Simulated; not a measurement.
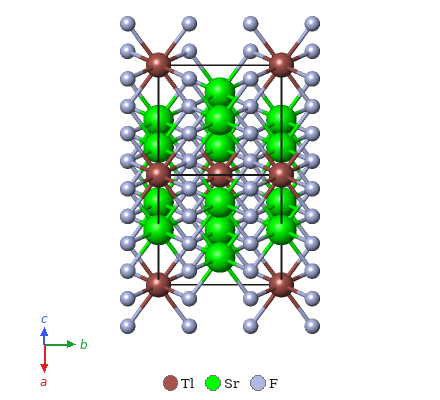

Sr₃TlF₈ (I4/mmm, No. 139): the end point of a relaxation (final pressure about -2 GPa) with DFT, PAW plane waves, r2scan; the starting structure was generated, so it need not be a known form of this composition.

```cif
data_structure
_symmetry_space_group_name_H-M 'P 1'
_symmetry_Int_Tables_number 1
_cell_length_a 5.8518
_cell_length_b 5.8518
_cell_length_c 11.6662
_cell_angle_alpha 90.000
_cell_angle_beta 90.000
_cell_angle_gamma 90.000
_cell_volume 399.49
loop_
_atom_site_label
_atom_site_type_symbol
_atom_site_fract_x
_atom_site_fract_y
_atom_site_fract_z
_atom_site_occupancy
Tl1 Tl 0.00000 0.00000 0.00000 1
Sr1 Sr 0.00000 0.50000 0.75000 1
Sr2 Sr 0.50000 0.00000 0.75000 1
Sr3 Sr 0.50000 0.50000 0.00000 1
F1 F 0.75106 0.75106 0.62547 1
F2 F 0.24894 0.75106 0.62547 1
F3 F 0.24894 0.24894 0.62547 1
F4 F 0.75106 0.24894 0.62547 1
F5 F 0.25106 0.74894 0.87453 1
F6 F 0.74894 0.74894 0.87453 1
F7 F 0.74894 0.25106 0.87453 1
F8 F 0.25106 0.25106 0.87453 1
Tl2 Tl 0.50000 0.50000 0.50000 1
Sr4 Sr 0.50000 0.00000 0.25000 1
Sr5 Sr 0.00000 0.50000 0.25000 1
Sr6 Sr 0.00000 0.00000 0.50000 1
F9 F 0.25106 0.25106 0.12547 1
F10 F 0.74894 0.25106 0.12547 1
F11 F 0.74894 0.74894 0.12547 1
F12 F 0.25106 0.74894 0.12547 1
F13 F 0.75106 0.24894 0.37453 1
F14 F 0.24894 0.24894 0.37453 1
F15 F 0.24894 0.75106 0.37453 1
F16 F 0.75106 0.75106 0.37453 1
```

What will a HAADF-like image along [101] show? Simulation: incoherent imaging, intensity Z^1.7 per atom, probe width 0.60 Å, thin sample. The probe carries 25 % of its weight in a tail 2.5 times as wide.

Answer. The columns repeat on a rectangular net of 2.93 × 5.23 Å (plane group p2mm). The brightest columns hold 1 Tl per repeat; in falling brightness follow 1 Sr (about 30 %). Brightness is counted from the darkest point of the image. The F columns make no clear peak of their own: they are too faint or too near a brighter column. The shortest distance between visible columns is 1.31 Å in projection. Along the beam the structure repeats every 13.05 Å (by the cell; the image doesn't show it).

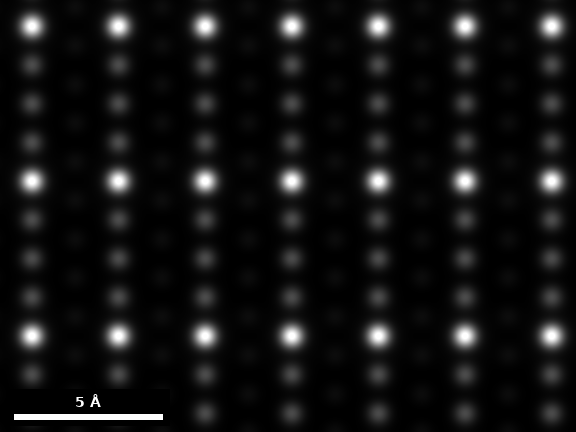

The simulated image.

The run behind this (12 atoms in its input) needed 91 s of wall time on 2 threads of Arm Neoverse V2. Launch command: `dft run input.yaml --threads 2 --pin off --max-ram 3584MiB --backend cpu --events-out ev --progress --plain --runs-dir out`. The host was shared, so the time is rough. The program was a development build.
